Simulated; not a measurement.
**C4H6NS (charge +1): single point from an input written key by key**

The task is a single point from an input written key by key, for C4H6NS (charge +1). SMILES: C[n+]1ccsc1.

All numbers are computed with an electronic-structure code, driven from Python. Level of theory: B97/def2-SVP.

### Step 1. The structure

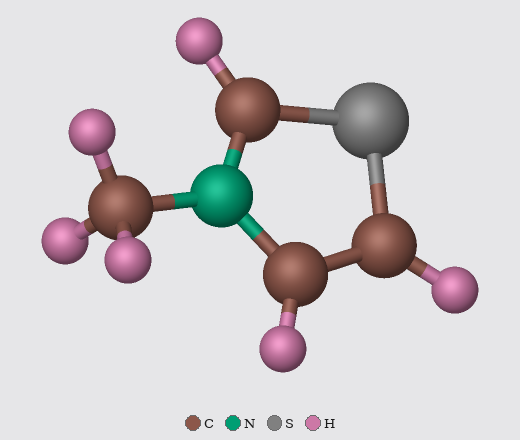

The starting structure, viewed from a chosen angle; carbon brown, nitrogen teal, sulfur grey, hydrogen pink.

No structure file is read: the coordinates are typed or built in the script.

### Step 2. The script

Contents of run_deck.py:

```python
# -*- coding: utf-8 -*-
"""Run C4H6NS(+) from an input written out key by key."""

import dft as az
import numpy as np

deck = {
    "crystal": {
        "periodic": [False, False, False],
        "atoms": [
            {"symbol": "C", "position_ang": [-1.6586, -0.1622, 0.0291]},
            {"symbol": "N", "position_ang": [-0.231, 0.114, -0.0022]},
            {"symbol": "C", "position_ang": [0.7153, -0.889, 0.0915]},
            {"symbol": "C", "position_ang": [1.9969, -0.3912, 0.0286]},
            {"symbol": "S", "position_ang": [1.961, 1.3189, -0.1527]},
            {"symbol": "C", "position_ang": [0.2476, 1.3355, -0.1424]},
            {"symbol": "H", "position_ang": [-2.2008, 0.6862, 0.4579]},
            {"symbol": "H", "position_ang": [-2.0085, -0.3413, -0.9918]},
            {"symbol": "H", "position_ang": [-1.8571, -1.0462, 0.6428]},
            {"symbol": "H", "position_ang": [0.4464, -1.9333, 0.2012]},
            {"symbol": "H", "position_ang": [2.9366, -0.9273, 0.0764]},
            {"symbol": "H", "position_ang": [-0.3477, 2.2358, -0.2384]},
        ],
    },
    "total_charge": 1,
    "basis": {"gaussian": {"orbitals": "def2-SVP"}},
    "hamiltonian": {"xc": {"name": "B97"}},
    "output": {"forces": True},
    "accuracy": "medium",
    "scf": {"lower_state_search": "off"},
}
session = az.Session.from_dict(deck)
rep = session.plan(threads=1).execute().report

print(f"E = {rep['free_energy_ev']:.6f} eV = {rep['free_energy_ev'] / 27.211386246:.7f} Ha")
print("converged:", rep["converged"], " doubts:", rep["published_state_doubts"] or "none")
symbols = ["C", "N", "C", "C", "S", "C", "H", "H", "H", "H", "H", "H"]
state = rep["mean_field"]["state"]
print(f"mean field: {state['energy']['hartree']:.7f} Ha, <S^2> = {abs(state['spin_squared']):.4f}, stability: {state.get('stability', {}).get('kind')}")

print("forces (eV/A)")
for symbol, f in zip(symbols, rep["forces_ev_ang"]):
    print(f"  {symbol:2s} {f[0]:9.4f} {f[1]:9.4f} {f[2]:9.4f}")
charges = rep["charge_distribution"]
dipole = np.array(charges["dipole_moment_e_ang"]) * 4.803205
print("dipole (D): {:.3f} {:.3f} {:.3f}, length {:.3f}".format(*dipole, np.linalg.norm(dipole)))
print("atom  Mulliken   Lowdin")
for symbol, m, l in zip(symbols, charges["mulliken_charges_e"], charges["lowdin_charges_e"]):
    print(f"{symbol:4s} {m:9.3f} {l:8.3f}")
```

### Step 3. Launch

The run is started by

```console
python run_deck.py
```

Log:

```text
E = -16553.335503 eV = -608.3238595 Ha
converged: True  doubts: none
mean field: -608.3238595 Ha, <S^2> = 0.0000, stability: undecided
forces (eV/A)
  C    -0.6358   -0.1508   -0.0236
  N    -0.3232   -0.5505    0.1957
  C     0.9593    0.4795   -0.0557
  C    -0.8545    0.0450   -0.0268
  S    -0.1188    0.4579   -0.0772
  C     1.3960   -0.0342    0.0207
  H    -0.0132    0.1445    0.0389
  H    -0.1500   -0.0780   -0.2190
  H     0.0462   -0.1217    0.0790
  H    -0.2864   -0.1822    0.0363
  H     0.2436   -0.2124    0.0285
  H    -0.2631    0.2028    0.0031
dipole (D): -1.849 -0.753 0.069, length 1.998
atom  Mulliken   Lowdin
C        0.079    0.145
N       -0.228    0.200
C        0.171    0.001
C       -0.092   -0.141
S        0.289    0.704
C        0.084   -0.112
H        0.098    0.026
H        0.115    0.028
H        0.100    0.026
H        0.105    0.046
H        0.136    0.043
H        0.144    0.034
```

Wall time 7.5 s (1 thread of Arm Neoverse V2, shared host); peak memory 0.28 GiB.

### Step 4. The run's own record

The report of the run holds:

```
             item         value
SCF cycles in all            20
         orbitals           118
total energy (eV)  -16553.33550
```

### Step 5. Again, from the shell

The engine's input of that run, saved to a file, gives the whole log.

Contents of input.yaml:

```yaml
crystal:
  periodic: [false, false, false]
  atoms:
    - { symbol: C, position_ang: [-1.6586, -0.1622, 0.0291] }
    - { symbol: "N", position_ang: [-0.231, 0.114, -0.0022] }
    - { symbol: C, position_ang: [0.7153, -0.889, 0.0915] }
    - { symbol: C, position_ang: [1.9969, -0.3912, 0.0286] }
    - { symbol: S, position_ang: [1.961, 1.3189, -0.1527] }
    - { symbol: C, position_ang: [0.2476, 1.3355, -0.1424] }
    - { symbol: H, position_ang: [-2.2008, 0.6862, 0.4579] }
    - { symbol: H, position_ang: [-2.0085, -0.3413, -0.9918] }
    - { symbol: H, position_ang: [-1.8571, -1.0462, 0.6428] }
    - { symbol: H, position_ang: [0.4464, -1.9333, 0.2012] }
    - { symbol: H, position_ang: [2.9366, -0.9273, 0.0764] }
    - { symbol: H, position_ang: [-0.3477, 2.2358, -0.2384] }
total_charge: 1
basis:
  gaussian: { orbitals: def2-SVP }
hamiltonian:
  xc: { name: B97 }
output:
  forces: true
accuracy: medium
scf:
  lower_state_search: "off"
```

The run is started by

```console
dft run input.yaml --threads 1 --pin off --max-ram 4096MiB --backend cpu --events-out ev --progress --plain --runs-dir out
```

Log, cut to the lines that bear on the results:

```text
Warning: RAYON_NUM_THREADS=1 ignored (pool sized by the plan → 1); use --threads N
[...]
Functional definition: B97
[...]
      + integral(e_c_pw_opposite_spin*poly(b97_u_opposite, cos0, cos1, cos2))
[...]
1198 factors; integrals over basis functions are off by at most 1.5e-3 eV
[...]
mean field -16553.33548254 eV, -608.3238587297 hartree, gradient 5.8e-6 eV, S^2 0.000000; 0 other end points of the search recorded, 0 dependent functions left out
[...]
reference -16553.33550290 eV, -608.3238594779 hartree; 26, 26 occupied and 92, 92 virtual orbitals, 1198 factors
Total energy: -16553.33550290 eV, -608.3238594779 hartree
Atom 0 at    -1.658600    -0.162200     0.029100 Å, force    -0.635825    -0.150830    -0.023612 eV/Å
Atom 1 at    -0.231000     0.114000    -0.002200 Å, force    -0.323224    -0.550490     0.195660 eV/Å
Atom 2 at     0.715300    -0.889000     0.091500 Å, force     0.959271     0.479498    -0.055651 eV/Å
Atom 3 at     1.996900    -0.391200     0.028600 Å, force    -0.854456     0.045030    -0.026785 eV/Å
Atom 4 at     1.961000     1.318900    -0.152700 Å, force    -0.118847     0.457919    -0.077192 eV/Å
Atom 5 at     0.247600     1.335500    -0.142400 Å, force     1.395981    -0.034177     0.020720 eV/Å
Atom 6 at    -2.200800     0.686200     0.457900 Å, force    -0.013178     0.144541     0.038904 eV/Å
Atom 7 at    -2.008500    -0.341300    -0.991800 Å, force    -0.149960    -0.077986    -0.219006 eV/Å
Atom 8 at    -1.857100    -1.046200     0.642800 Å, force     0.046172    -0.121694     0.078968 eV/Å
Atom 9 at     0.446400    -1.933300     0.201200 Å, force    -0.286390    -0.182244     0.036345 eV/Å
Atom 10 at     2.936600    -0.927300     0.076400 Å, force     0.243558    -0.212372     0.028541 eV/Å
Atom 11 at    -0.347700     2.235800    -0.238400 Å, force    -0.263101     0.202804     0.003108 eV/Å
Dipole moment:    -0.385049    -0.156741     0.014312 e Å
Checks for a lower state left out: stability, starts, cluster_reference, orbital_swaps, neighbouring_geometries, increment
```

Wall time 7.4 s (1 thread of Arm Neoverse V2, shared host); peak memory 0.22 GiB.

Script and command line differ by 0.000 meV in the energy.

### Step 6. Results

```
     quantity           value
 total energy  -16553.3355 eV
largest force      1.397 eV/Å
```

**Reading.** Forces reach 1.40 eV/Å, so the atoms aren't at rest. What to keep in mind:
- The geometry is a force-field or estimated start, not a minimum of this method, and the basis set is short of its limit.
- The Löwdin charges here are taken after orthogonalising the functions within each atom; they differ from plain Löwdin charges, and their signs can be unphysical.
- An ion's dipole depends on the origin; the program takes it about the centre of nuclear charge. The dipole of an ion depends on the origin.
